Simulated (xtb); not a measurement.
Calculation of the molecule and its ions of C2H6PSi2 (part 1 of 2)

C2H6PSi2, multiplicity 2, SMILES C#C[SiH]P[SiH3], computed with GFN1-xTB (xtb 6.7.1).

The run did not end well. The geometry was optimised with GFN2-xTB.

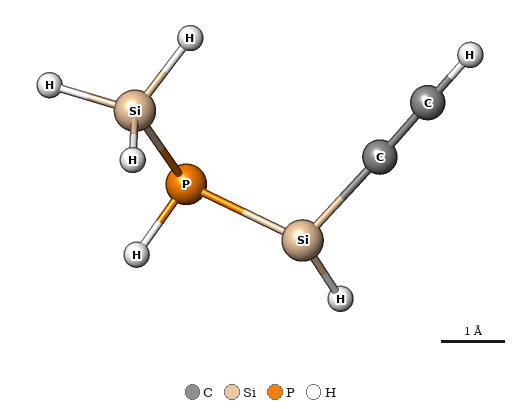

*The structure as given in the input (ball-and-stick view, seen at a tilt).*

Bond lengths as drawn: C–C 1.21 Å, C–H 1.05 Å, C–Si 1.84 Å, H–P 1.38 Å, H–Si 1.46 to 1.47 Å and P–Si 2.23 Å.

Input file (start.xyz):
```
11

C     -0.07619900     2.08304000     2.09515800
C     -0.68860100     1.22605100     1.50760800
Si    -1.59505500     0.02743100     0.44326600
P     -0.24193700    -1.64264900    -0.13919200
Si     1.23868600    -0.62251500    -1.45710800
H      0.45505600     2.80521200     2.64666000
H     -2.72697000    -0.50297100     1.21956200
H     -1.04604600    -2.11273000    -1.16011800
H      2.01347300    -1.67250600    -2.11753200
H      0.59247300     0.22475800    -2.46231300
H      2.07512000     0.18686900    -0.57600100
```

Command:
```bash
xtb --vipea --gfn 2 --acc 100 -u 1 -- start.xyz > xtb.out 2> xtb.err
```

What the program printed:
```
* xtb version 6.7.1
   ID    Z sym.   atoms
    1    6 C      1, 2
    2   14 Si     3, 5
    3   15 P      4
    4    1 H      6-11

           -------------------------------------------------
          |                Calculation Setup                |
           -------------------------------------------------

          program call               : xtb --vipea --gfn 2 --acc 100 -u 1 -- start.xyz
          coordinate file            : start.xyz
          omp threads                :                     1

           -------------------------------------------------
          |                 G F N 1 - x T B                 |
           -------------------------------------------------

      * Hamiltonian:
        H0-scaling (s, p, d)           1.850000    2.250000    2.000000
        zeta-weighting                 0.000000
      * Dispersion:
        s8                             2.400000
        a1                             0.630000
        a2                             5.000000
        s9                             0.000000
      * Repulsion:
        kExp                           1.500000
        rExp                           1.000000
      * Coulomb:
        alpha                          2.000000
        third order                    atomic
        anisotropic                    false
      * Halogen bond correction:
        rad-scale                      1.300000
        damping                        0.440000

          ...................................................
          :                      SETUP                      :
          :.................................................:
          :  # basis functions                  50          :
          :  # atomic orbitals                  47          :
          :  # shells                           25          :
          :  # electrons                        27          :
          :  # halogen bonds                     0          :
          :  max. iterations                   250          :
          :  Hamiltonian                  GFN1-xTB          :
          :  restarted?                      false          :
          :  GBSA solvation                  false          :
          :  PC potential                    false          :
          :  electronic temp.          300.0000000     K    :
          :  accuracy                  100.0000000          :
          :  -> integral cutoff          0.2000000E+02      :
          :  -> integral neglect         0.1000000E-05      :
          :  -> SCF convergence          0.1000000E-03 Eh   :
          :  -> wf. convergence          0.2000000E-02 e    :
          :  Broyden damping             0.4000000          :
          :  net charge                          0          :
          :  unpaired electrons                  1          :
          ...................................................

 iter      E             dE          RMSdq      gap      omega  full diag
   1    -13.8102989 -0.138103E+02  0.684E+00    2.56       0.0  T
   2    -13.8150878 -0.478891E-02  0.452E+00    2.30       1.0  T
   3    -13.6178750  0.197213E+00  0.353E+00    1.80       1.0  T
   4    -13.8894545 -0.271580E+00  0.385E-01    2.17       1.0  T
   5    -13.8907173 -0.126276E-02  0.178E-01    2.11       1.0  T
   6    -13.8908790 -0.161653E-03  0.494E-02    2.14       1.0  T
   7    -13.8908969 -0.179653E-04  0.205E-02    2.14       1.5  T
   8    -13.8908989 -0.196528E-05  0.109E-02    2.15       2.8  T
   9    -13.8909000 -0.110259E-05  0.116E-03    2.14      26.0  T

   *** convergence criteria satisfied after 9 iterations ***

         #    Occupation            Energy/Eh            Energy/eV
      -------------------------------------------------------------
         1        2.0000           -0.7401209             -20.1397
       ...           ...                  ...                  ...
         8        2.0000           -0.4724511             -12.8560
         9        2.0000           -0.4698422             -12.7851
        10        2.0000           -0.4607170             -12.5367
        11        2.0000           -0.4594348             -12.5019
        12        2.0000           -0.4291599             -11.6780
        13        2.0000           -0.4139632             -11.2645
        14        1.0000           -0.3216833              -8.7534 (HOMO)
        15                         -0.2428945              -6.6095 (LUMO)
        16                         -0.2369467              -6.4476
        17                         -0.2128876              -5.7930
        18                         -0.1946151              -5.2957
        19                         -0.1881590              -5.1201
       ...                                ...                  ...
        47                          1.5444738              42.0273
      -------------------------------------------------------------
                  HL-Gap            0.0787888 Eh            2.1440 eV
             Fermi-level           -0.3250561 Eh           -8.8452 eV

 SCC (total)                   0 d,  0 h,  0 min,  0.024 sec
 SCC setup                      ...        0 min,  0.000 sec (  1.084%)
 Dispersion                     ...        0 min,  0.000 sec (  0.262%)
 classical contributions        ...        0 min,  0.000 sec (  0.110%)
 integral evaluation            ...        0 min,  0.006 sec ( 25.495%)
 iterations                     ...        0 min,  0.006 sec ( 25.536%)
 molecular gradient             ...        0 min,  0.011 sec ( 45.832%)
 printout                       ...        0 min,  0.000 sec (  1.591%)

         :::::::::::::::::::::::::::::::::::::::::::::::::::::
         ::                     SUMMARY                     ::
         :::::::::::::::::::::::::::::::::::::::::::::::::::::
         :: total energy             -13.687451137355 Eh    ::
         :: gradient norm              0.040946815577 Eh/a0 ::
         :: HOMO-LUMO gap              2.143952924164 eV    ::
         ::.................................................::
         :: SCC energy               -13.890899986883 Eh    ::
         :: -> electrostatic           0.004860114854 Eh    ::
         :: repulsion energy           0.208700205785 Eh    ::
         :: dispersion energy         -0.005251356257 Eh    ::
         :: halogen bond corr.         0.000000000000 Eh    ::
         :: add. restraining           0.000000000000 Eh    ::
         :: total charge              -0.000000000000 e     ::
         :::::::::::::::::::::::::::::::::::::::::::::::::::::

           -------------------------------------------------
          |        vertical delta SCC IP calculation        |
           -------------------------------------------------

 iter      E             dE          RMSdq      gap      omega  full diag
   1    -13.4433961 -0.134434E+02  0.177E+00    2.51       0.0  T
   2    -13.4690167 -0.256206E-01  0.142E+00    2.26       1.0  T
   3    -13.4749682 -0.595151E-02  0.775E-01    2.17       1.0  T
   4    -13.4743463  0.621894E-03  0.502E-01    2.27       1.0  T
   5    -13.4729145  0.143183E-02  0.373E-01    2.04       1.0  T
   6    -13.4764687 -0.355425E-02  0.741E-02    2.18       1.0  T
   7    -13.4765455 -0.767078E-04  0.188E-02    2.16       1.6  T
   8    -13.4765481 -0.263705E-05  0.278E-03    2.17      10.8  T
     SCC iter.                  ...        0 min,  0.005 sec
     gradient                   ...        0 min,  0.011 sec
------------------------------------------------------------------------
empirical IP shift (eV):    4.8455
delta SCC IP (eV):    6.4296
------------------------------------------------------------------------
           -------------------------------------------------
          |        vertical delta SCC EA calculation        |
           -------------------------------------------------

 iter      E             dE          RMSdq      gap      omega  full diag
   1    -14.0609427 -0.140609E+02  0.347E+00    2.16       0.0  T
   2    -14.0829477 -0.220050E-01  0.297E+00    1.65       1.0  T
   3    -14.1242285 -0.412809E-01  0.177E+00    2.22       1.0  T
   4    -14.1279787 -0.375018E-02  0.168E+00    2.54       1.0  T
   5    -14.1495921 -0.216134E-01  0.126E+00    2.76       1.0  T
   6    -14.1845379 -0.349458E-01  0.167E+00    3.09       1.0  T
   7    -14.2636572 -0.791192E-01  0.220E+00    3.23       1.0  T
   8    -14.1481029  0.115554E+00  0.127E+00    2.72       1.0  T
   9    -14.1335357  0.145671E-01  0.236E+00    2.62       1.0  T
  10    -14.1347033 -0.116754E-02  0.222E+00    2.61       1.0  T
  11    -14.1389154 -0.421209E-02  0.170E+00    2.59       1.0  T
  12    -14.1503192 -0.114038E-01  0.109E+00    2.73       1.0  T
  13    -14.1578921 -0.757290E-02  0.108E+00    2.83       1.0  T
  14    -14.1600626 -0.217052E-02  0.109E+00    2.86       1.0  T
  15    -14.1704980 -0.104355E-01  0.118E+00    2.95       1.0  T
  16    -14.1564301  0.140679E-01  0.107E+00    2.82       1.0  T
  17    -14.1379792  0.184509E-01  0.183E+00    2.59       1.0  T
  18    -14.1948791 -0.568998E-01  0.617E+00    2.69       1.0  T
  19    -14.1387391  0.561400E-01  0.484E+00    2.74       1.0  T
  20   -135.4674007 -0.121329E+03  0.383E+01    0.14       1.0  T
  21    -14.5975394  0.120870E+03  0.896E+00    2.42       1.0  T
  22    -23.4725959 -0.887506E+01  0.180E+01    1.20       1.0  T
  23    -16.5903898  0.688221E+01  0.128E+01    1.81       1.0  T
  24    -14.1387719  0.245162E+01  0.213E+00    2.52       1.0  T
  25    -54.6465647 -0.405078E+02  0.274E+01    0.61       1.0  T
  26   -195.8917474 -0.141245E+03  0.467E+01    0.37       1.0  T
  27   -189.7552096  0.613654E+01  0.452E+01    0.17       1.0  T
  28    -34.5836907  0.155172E+03  0.223E+01    0.89       1.0  T
  29   -200.6328189 -0.166049E+03  0.491E+01    0.77       1.0  T
  30   -201.5737431 -0.940924E+00  0.514E+01    1.61       1.0  T
  31   -196.1439436  0.542980E+01  0.468E+01    0.27       1.0  T
  32   -186.5475255  0.959642E+01  0.444E+01    0.10       1.0  T
  33   -167.9876461  0.185599E+02  0.416E+01    0.16       1.0  T
  34   -167.0535931  0.934053E+00  0.414E+01    0.16       1.0  T
  35    -55.7200668  0.111334E+03  0.275E+01    0.65       1.0  T
  36   -187.5475763 -0.131828E+03  0.447E+01    0.34       1.0  T
  37   -200.9569604 -0.134094E+02  0.494E+01    0.97       1.0  T
  38   -201.8802350 -0.923275E+00  0.511E+01    1.45       1.0  T
  39   -201.8911838 -0.109488E-01  0.512E+01    1.49       1.0  T
  40   -201.8730007  0.181831E-01  0.511E+01    1.43       1.0  T
  41   -201.9009712 -0.279705E-01  0.512E+01    1.46       1.0  T
  42   -201.7781270  0.122844E+00  0.508E+01    1.36       1.0  T
  43   -201.1166556  0.661471E+00  0.496E+01    1.10       1.0  T
  44   -198.6677340  0.244892E+01  0.477E+01    0.84       1.0  T
  45   -193.6882410  0.497949E+01  0.460E+01    0.74       1.0  T
  46   -195.5231246 -0.183488E+01  0.465E+01    0.79       1.0  T
  47   -199.0709932 -0.354787E+01  0.480E+01    1.03       1.0  T
  48   -199.2086920 -0.137699E+00  0.481E+01    1.09       1.0  T
  49   -200.5115500 -0.130286E+01  0.492E+01    1.16       1.0  T
  50   -200.4274227  0.841272E-01  0.490E+01    1.09       1.0  T
  51   -200.9292284 -0.501806E+00  0.496E+01    1.15       1.0  T
  52   -200.8527160  0.765124E-01  0.495E+01    1.15       1.0  T
  53   -200.7781014  0.746146E-01  0.497E+01    1.36       1.0  T
  54   -200.8203144 -0.422130E-01  0.503E+01    1.71       1.0  T
  55   -200.5934167  0.226898E+00  0.501E+01    1.81       1.0  T
  56   -200.7135340 -0.120117E+00  0.507E+01    2.05       1.0  T
  57   -200.1981797  0.515354E+00  0.494E+01    1.80       1.0  T
  58   -200.5206863 -0.322507E+00  0.502E+01    2.00       1.0  T
  59   -200.4428221  0.778642E-01  0.500E+01    2.00       1.0  T
  60   -200.3848214  0.580007E-01  0.499E+01    2.03       1.0  T
  61   -199.7666751  0.618146E+00  0.510E+01    2.09       1.0  T
  62   -197.1447582  0.262192E+01  0.479E+01    1.88       1.0  T
  63   -198.5719246 -0.142717E+01  0.522E+01    1.65       1.0  T
  64   -197.9304882  0.641436E+00  0.524E+01    1.03       1.0  T
  65   -198.1338500 -0.203362E+00  0.523E+01    1.17       1.0  T
  66   -198.0778827  0.559673E-01  0.500E+01    1.71       1.0  T
  67   -198.2766043 -0.198722E+00  0.503E+01    1.69       1.0  T
  68   -198.3740337 -0.974294E-01  0.515E+01    1.39       1.0  T
  69   -197.8517478  0.522286E+00  0.493E+01    1.86       1.0  T
```

The xtb run behind this (11 atoms in its input) lasted 0.57 s of wall time on one thread of Intel Xeon at 2.7 GHz. The host was shared, so the time is rough.
